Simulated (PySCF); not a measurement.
NMR shielding calculation of C6H10OSe

- system: C6H10OSe
- method: GIAO WP04/pcSseg-1 NMR shielding, non-relativistic, IEF-PCM methanol (PySCF 2.14.0)

The geometry comes from this level: GFN2-xTB. Figures and captions count atoms from 1; the log counts them from 0 in places.

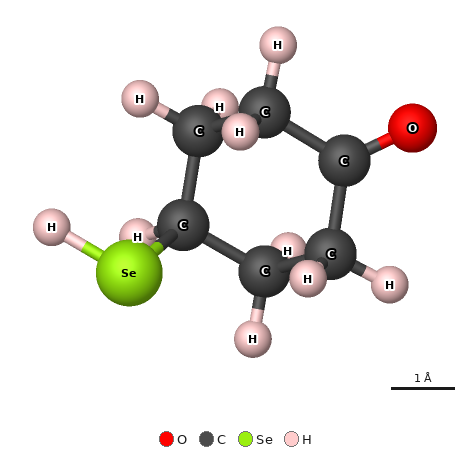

The structure as given in the input (ball-and-stick view, seen at a tilt).

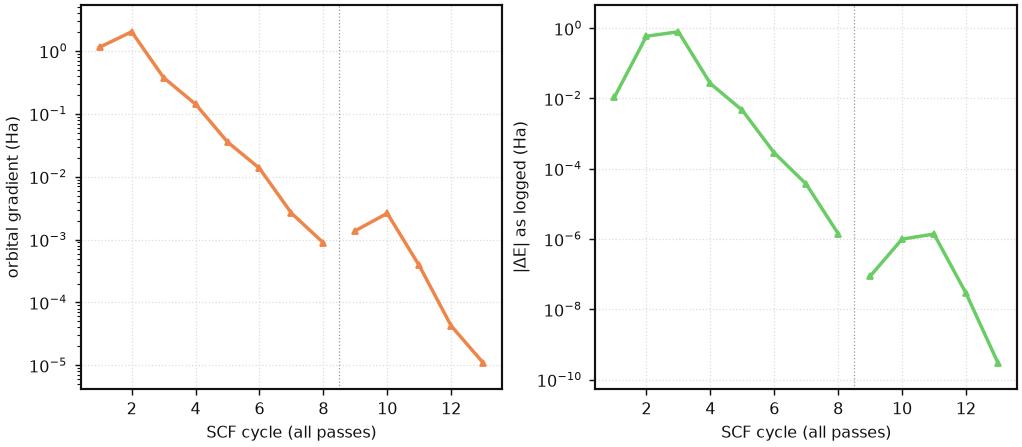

Convergence of the self-consistent field: orbital gradient and size of the energy change against the SCF cycle. The dotted line marks the change from a coarse to the final integration grid. The first 8 cycles use a coarse grid, the final grid takes over at cycle 9, and the field converges after 13 cycles in all.

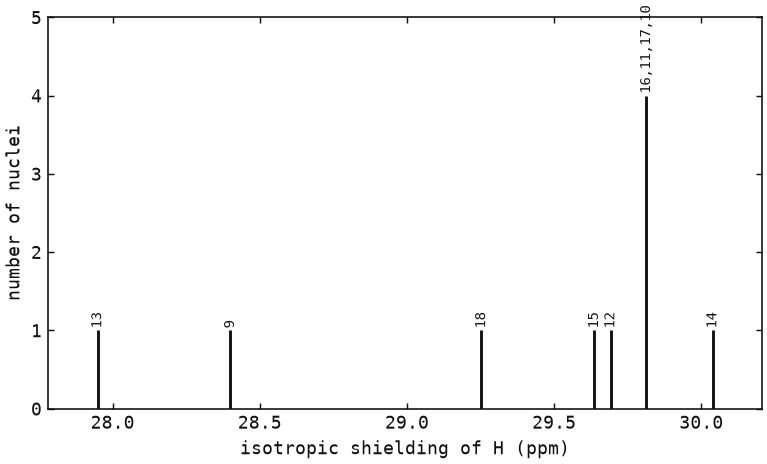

Isotropic shieldings of the hydrogen nuclei in this fixed geometry, labelled by atom number; shielding grows to the right, so chemical shift grows to the left. The least shielded is H13 (27.9 ppm), the most shielded H14 (30.0 ppm).

The input and output of the run follow.

Input file
```
{"job": {"xc": "WP04", "basis": "pcSseg-1", "solvent": "methanol", "kind": "nmr", "pop": false}, "charge": 0, "multiplicity": 1}
O      1.613036     2.263464    -0.785924
C      0.998875     1.375868    -0.252939
C     -0.470410     1.467501     0.083620
C     -1.240529     0.279360    -0.492752
C     -0.627760    -1.045482    -0.067925
Se    -0.831070    -1.348824     1.908471
C      0.843673    -1.114186    -0.441748
C      1.624223     0.060314     0.149706
H     -0.564865     1.456462     1.173700
H     -0.876198     2.407894    -0.290965
H     -2.285610     0.335822    -0.176379
H     -1.221545     0.329331    -1.585195
H     -1.168299    -1.878468    -0.528808
H     -2.270292    -1.459869     1.848743
H      1.278416    -2.054645    -0.092011
H      0.926923    -1.093884    -1.531988
H      2.665920     0.033462    -0.172562
H      1.596754    -0.007803     1.243297
```

The first line tells a small driver script what to run in PySCF; the rest is the geometry in Å.

Launch command:
```bash
OMP_NUM_THREADS=1 python <driver script> task.json out
```

Log
```
coarse grid: 68312 points
cycle   1  E = -2730.6067827380  dE = -1.100e-02  |g| = 1.146e+00  |ddm| = 3.984e+00
cycle   2  E = -2730.0153023229  dE =  5.915e-01  |g| = 2.018e+00  |ddm| = 2.758e+00
cycle   3  E = -2730.8084524241  dE = -7.932e-01  |g| = 3.763e-01  |ddm| = 2.221e+00
cycle   4  E = -2730.8351612086  dE = -2.671e-02  |g| = 1.425e-01  |ddm| = 3.658e-01
cycle   5  E = -2730.8397872310  dE = -4.626e-03  |g| = 3.566e-02  |ddm| = 1.376e-01
cycle   6  E = -2730.8400710771  dE = -2.838e-04  |g| = 1.361e-02  |ddm| = 4.507e-02
cycle   7  E = -2730.8401077872  dE = -3.671e-05  |g| = 2.635e-03  |ddm| = 1.105e-02
cycle   8  E = -2730.8401092159  dE = -1.429e-06  |g| = 8.871e-04  |ddm| = 2.663e-03
final grid: 145256 points
cycle   9  E = -2730.8401039945  dE =  8.711e-08  |g| = 1.385e-03  |ddm| = 3.698e-03
cycle  10  E = -2730.8401030011  dE =  9.934e-07  |g| = 2.616e-03  |ddm| = 2.546e-03
cycle  11  E = -2730.8401043883  dE = -1.387e-06  |g| = 3.873e-04  |ddm| = 1.748e-03
cycle  12  E = -2730.8401044173  dE = -2.893e-08  |g| = 4.248e-05  |ddm| = 3.058e-04
cycle  13  E = -2730.8401044176  dE = -3.015e-10  |g| = 1.100e-05  |ddm| = 3.462e-05
converged SCF energy = -2730.8401044176

GIAO shielding tensors (ppm)
atom      isotropic    diamagn.    paramagn.     s11        s22        s33       span
  0 O     -265.169     401.330    -666.499   -752.480   -353.277    310.249   1062.729
  1 C      -48.797     251.774    -300.571   -122.624   -116.358     92.590    215.214
  2 C      132.049     252.707    -120.658    114.761    119.577    161.809     47.048
  3 C      132.319     249.733    -117.414    119.249    122.785    154.922     35.674
  4 C      122.307     250.200    -127.892     90.463    124.772    151.687     61.223
  5 Se    1626.109    3006.461   -1380.352   1105.272   1502.138   2270.918   1165.646
  6 C      136.524     249.263    -112.739    121.999    130.647    156.927     34.928
  7 C      131.001     253.026    -122.025    115.168    119.148    158.689     43.521
  8 H       28.400      30.915      -2.515     23.921     29.630     31.649      7.728
  9 H       29.847      29.692       0.155     25.943     28.339     35.259      9.316
 10 H       29.802      31.089      -1.286     25.096     28.587     35.723     10.628
 11 H       29.691      31.595      -1.903     25.448     27.720     35.906     10.458
 12 H       27.949      31.164      -3.215     22.577     26.990     34.279     11.702
 13 H       30.038      31.330      -1.292     21.178     26.472     42.464     21.286
 14 H       29.636      29.886      -0.250     24.844     28.273     35.792     10.948
 15 H       29.776      31.168      -1.392     25.340     27.958     36.029     10.689
 16 H       29.827      29.340       0.487     25.901     28.275     35.305      9.404
 17 H       29.253      31.052      -1.800     24.888     29.829     33.041      8.152
```

Summary

| quantity | value |
| --- | --- |
| outcome | converged |
| total energy | −2730.840104 hartree |
| HOMO | −7.61 eV |
| LUMO | −2.79 eV |
| dipole moment | 3.95 D |
| isotropic shielding, O | −265.2 ppm |
| isotropic shielding, C | −48.8 to 136.5 ppm |
| isotropic shielding, Se | 1626.1 ppm |
| isotropic shielding, H | 27.9 to 30.0 ppm |
| hardware | 1 CPU thread, shared host |
| wall time | 33 s |
| peak memory | 1.2 GiB |

Remarks

Spin–orbit coupling is left out, which matters for the heavy atoms.

Hardware used: one thread of Intel Xeon Platinum 8581C. The machine was shared with other jobs.
